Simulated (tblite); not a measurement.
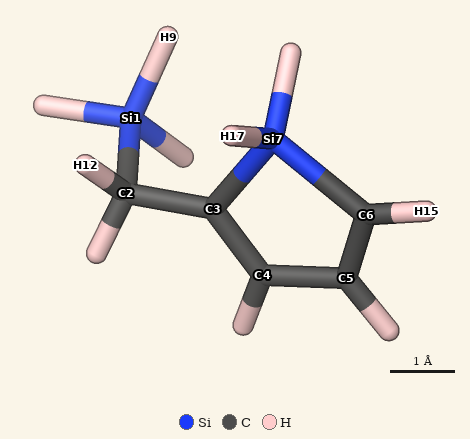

Fig. 1: The structure as given in the input (stick view, seen at a tilt; atoms are numbered from 1 in the order of the input). Bond lengths as drawn: C–C 1.34 to 1.48 Å, C–H 1.08 to 1.09 Å, C–Si 1.88 to 1.91 Å and H–Si 1.46 to 1.47 Å.

**Run report: C$_{5}$H$_{10}$Si$_{2}$, frequency calculation**

- system: C$_{5}$H$_{10}$Si$_{2}$
- method: GFN2-xTB harmonic vibrations, gas phase (tblite 0.8.0)

It belongs to a series of runs on one base structure; here: H on C replaced by CH2SiH3.

### Input
```
{"job": {"kind": "ir", "xc": "GFN2-xTB", "basis": "xTB"}, "charge": 0, "multiplicity": 1}
Si     2.590988     0.145502     0.112178
C      1.163115    -0.147312    -1.123282
C     -0.145779    -0.147534    -0.428661
C     -0.768901    -1.249199     0.023202
C     -2.030086    -1.044468     0.711952
C     -2.450607     0.222395     0.832045
Si    -1.195074     1.365318     0.024083
H      2.599480    -0.923230     1.111974
H      2.407414     1.442231     0.765603
H      3.854385     0.136384    -0.630746
H      1.328347    -1.102983    -1.627409
H      1.186526     0.635538    -1.882909
H     -0.383734    -2.252401    -0.106923
H     -2.571675    -1.900432     1.092600
H     -3.372899     0.481642     1.324062
H     -0.524484     2.278893     0.951450
H     -1.694015     2.071685    -1.159131
```

The first line tells a small driver script what to run in tblite; the rest is the geometry in Å.

Command:
```bash
OMP_NUM_THREADS=1 python <driver script> task.json out
```

### Output
```
mode    cm-1     km/mol
  1      49.0      0.03
  2     100.6      0.04
  3     113.4      0.03
  4     187.9      0.13
  5     275.9      0.57
  6     326.1      0.51
  7     378.6      0.36
  8     431.5     11.10
  9     504.7     27.35
 10     507.9     95.86
 11     527.3     25.57
 12     553.5     17.99
 13     607.0     87.37
 14     628.7      8.52
 15     681.2     59.02
 16     733.3     17.60
 17     743.1     21.27
 18     762.1    116.12
 19     778.3    261.58
 20     784.6    229.61
 21     791.0    377.23
 22     809.4     90.29
 23     818.6     72.63
 24     861.7     14.77
 25     909.7      0.50
 26    1032.2      7.42
 27    1090.8      1.94
 28    1119.3     10.78
 29    1190.6     56.71
 30    1210.5     32.15
 31    1261.3      1.57
 32    1324.4      2.61
 33    1464.3      7.74
 34    1546.7     62.12
 35    1622.3      9.34
 36    2234.5    416.74
 37    2243.6    124.54
 38    2248.4    357.75
 39    2266.5    452.70
 40    2268.8    186.47
 41    2946.6     44.56
 42    2969.9     36.91
 43    3040.0     37.38
 44    3052.0    104.21
 45    3097.4     57.34
```

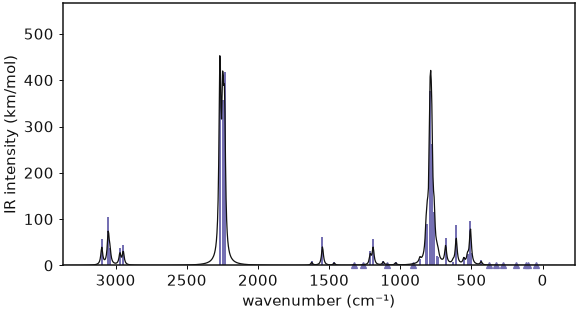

Fig. 2: Harmonic infrared spectrum, unscaled: sticks (degenerate modes added up, dark ones marked on the axis) with a Lorentzian envelope of 16 cm⁻¹ full width, scaled to the tallest stick. 45 modes from 49 to 3097 cm⁻¹, none imaginary. The strongest line is at 2266 cm⁻¹ (453 km/mol).

### Summary

```tsv
quantity	value
outcome	converged
total energy	−522.3539 eV
zero-point energy	75.9040 kcal/mol
hardware	1 CPU thread, shared host
wall time	3 s
peak memory	0.18 GiB
```

Hardware used: one thread of Intel Xeon at 2.5 GHz. The machine was shared with other jobs.
